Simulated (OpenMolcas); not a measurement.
# A workflow on BNH2 (SMILES B[N])

Aim: the energy (ROHF/STO-3G), then the energy (FCI/STO-3G) of BNH2. 

The results are computed with OpenMolcas 26.06.

## (1) The structure to begin with

The species is BNH2 (4 atoms), meant as a triplet with charge 0. SMILES: `B[N]`. The B1–H4 distance was set to 1.776 Å, away from the relaxed value. At this shape a bond of the SMILES string is far longer than usual.

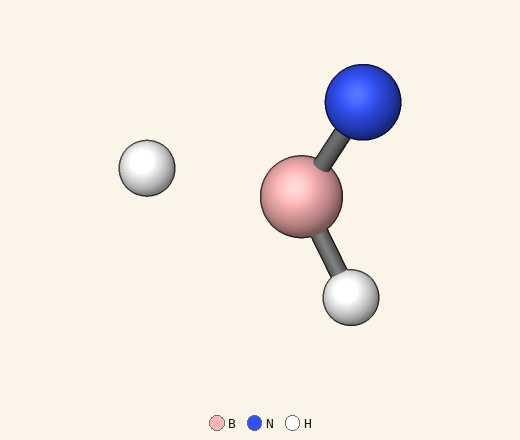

The structure, seen from a chosen angle (boron pink, nitrogen blue, hydrogen white).

## (2) The energy at ROHF/STO-3G (run 1)

The input, step1.input:

```
&GATEWAY
 BasLib=$CurrDir
 Coord
 4
 bohr
 B     -0.14942253    -0.60408875     0.88494174
 N      1.88681406    -0.97870806     2.24858701
 H     -2.07915416    -1.51223443     1.56246524
 H      0.09616816     1.24544290    -1.90548644
 Basis=STO-3G
 Group=NoSym

&SEWARD

&SCF
 UHF
 Spin=3
 PrOrbitals=1 1

&RASSCF
 FileOrb=$Project.UnaOrb
 Spin=3
 Nactel=2 0 0
 Inactive=6
 Ras2=2
 OutOrbitals=Canonical
 OrbListing=Nothing
```

The basis set STO-3G is read from a file made from the Basis Set Exchange's data (not shown).

Launch:

```
$ export MOLCAS_MEM=1860
$ pymolcas step1.input > step1.log
```

The program printed:

```text
--- Start Module: gateway ---
[...]
--- Stop Module: gateway /rc=_RC_ALL_IS_WELL_ ---
[...]
      Basis functions           12
[...]
--- Start Module: scf ---
[...]
       Convergence after  19 Iterations
[...]
::    Total SCF energy                                -79.0839685804
[...]
      Total spin, S                                     1.0757717978
[...]
--- Stop Module: scf /rc=_RC_ALL_IS_WELL_ ---
--- Start Module: rasscf ---
[...]
      Number of active orbitals                  2
[...]
      Spin quantum number                      1.0
[...]
      Active orbitals                            2
[...]
      Number of CSFs                             1
[...]
      Number of root(s) required                 1
[...]
      Convergence after 15 iterations
[...]
      printout of CI-coefficients larger than  0.05 for root  1
      energy=     -79.066680
      conf/sym  11     Coeff  Weight
             1  uu   1.00000 1.00000
      Natural orbitals and occupation numbers for root  1
      sym 1:   1.000000   1.000000
      ************************************************************************************************************************
      *                                                    Final results                                                     *
[...]
::    RASSCF root number  1 Total energy:    -79.06668035
[...]
      Total electronic charge=   14.000000
      Total            charge=   -0.000000
[...]
      Dipole Moment (debye):
      Origin of the operator (angstrom)=    0.4460   -0.4038    0.8005
                   X= -7.3327E-01               Y= -6.6996E-02               Z= -1.7609E-01           Total=  7.5708E-01
      Quadrupole Moment (debye*angstrom):
[...]
--- Stop Module: rasscf /rc=_RC_ALL_IS_WELL_ ---
[...]
```

It took 2.7 s on 1 thread of Arm Neoverse V1, shared host; peak memory 0.37 GiB.

## (3) The energy at FCI/STO-3G (run 2)

The input, step2.input:

```
* BH2N full CI
&GATEWAY
BASLIB
$CurrDir
COORD
4
bohr
B     -0.14942253    -0.60408875     0.88494174
N      1.88681406    -0.97870806     2.24858701
H     -2.07915416    -1.51223443     1.56246524
H      0.09616816     1.24544290    -1.90548644
BASIS
STO-3G
GROUP
NoSym
&SEWARD
&RASSCF
FILEORB
$CurrDir/step1.RasOrb
SPIN
3
NACTEL
10 0 0
INACTIVE
2
RAS2
10
CIROOT
3 3 1
ORBLISTING
Nothing
ORBAPPEAR
Compact
CIONLY
```

The basis set STO-3G is read from a file made from the Basis Set Exchange's data (not shown).

Launch:

```
$ export MOLCAS_MEM=1860
$ pymolcas step2.input > step2.log
```

The program printed:

```text
--- Start Module: gateway ---
[...]
--- Stop Module: gateway /rc=_RC_ALL_IS_WELL_ ---
--- Start Module: seward ---
[...]
      Basis functions           12
--- Stop Module: seward /rc=_RC_ALL_IS_WELL_ ---
--- Start Module: rasscf ---
[...]
      Number of active orbitals                 10
[...]
      Spin quantum number                      1.0
[...]
      Active orbitals                           10
[...]
      Number of CSFs                         29700
[...]
      Number of root(s) required                 3
[...]
      printout of CI-coefficients larger than  0.05 for root  1
      energy=     -79.180109
      conf/sym  1111111111     Coeff  Weight
             6  222u2u0000  -0.54444 0.29641
             8  222u200u00  -0.11698 0.01368
            11  22u22u0000  -0.64953 0.42189
            16  2u222u0000   0.18344 0.03365
            77  22202u0u00  -0.11159 0.01245
           178  222uuud000   0.18288 0.03345
[...]
      Natural orbitals and occupation numbers for root  1
      sym 1:   1.986987   1.969728   1.018302   1.872948   1.913863   0.997148   0.088382   0.116467   0.020942   0.015232
      Natural orbitals and occupation numbers for root  2
      sym 1:   1.989847   1.972911   1.981575   1.878122   0.989497   1.007970   0.024316   0.117084   0.020262   0.018415
      Natural orbitals and occupation numbers for root  3
      sym 1:   1.984905   1.967204   1.918471   1.033426   1.894038   0.965961   0.107501   0.086878   0.020318   0.021298
      ************************************************************************************************************************
      *                                                    Final results                                                     *
[...]
::    RASSCF root number  1 Total energy:    -79.18010852
::    RASSCF root number  2 Total energy:    -79.17711625
::    RASSCF root number  3 Total energy:    -79.10688154
[...]
      Total electronic charge=   14.000000
      Total            charge=   -0.000000
[...]
      Dipole Moment (debye):
      Origin of the operator (angstrom)=    0.4460   -0.4038    0.8005
                   X= -9.4628E-01               Y=  7.9696E-01               Z= -1.6051E+00           Total=  2.0266E+00
      Quadrupole Moment (debye*angstrom):
[...]
--- Stop Module: rasscf /rc=_RC_ALL_IS_WELL_ ---
[...]
```

Run time: 4.5 s. Hardware: 1 thread of Arm Neoverse V1, shared host; peak memory 0.37 GiB.

The roots found:

```
excited state  energy (eV)
            1        0.081
            2        1.993
```

## (4) Results

| quantity | value |
| --- | --- |
| run 1, ROHF/STO-3G: total energy | -79.06668 Eh |
| run 1, ROHF/STO-3G: dipole moment | 0.76 D |
| run 2, FCI/STO-3G: total energy | -79.18011 Eh |
| run 2, FCI/STO-3G: lowest excitation energy within this active space | 0.08 eV |

Mulliken charges (run 1, ROHF/STO-3G) run from -0.17 on N2 to +0.29 on B1; they depend strongly on the basis. Excitation energies in a minimal basis are rough.
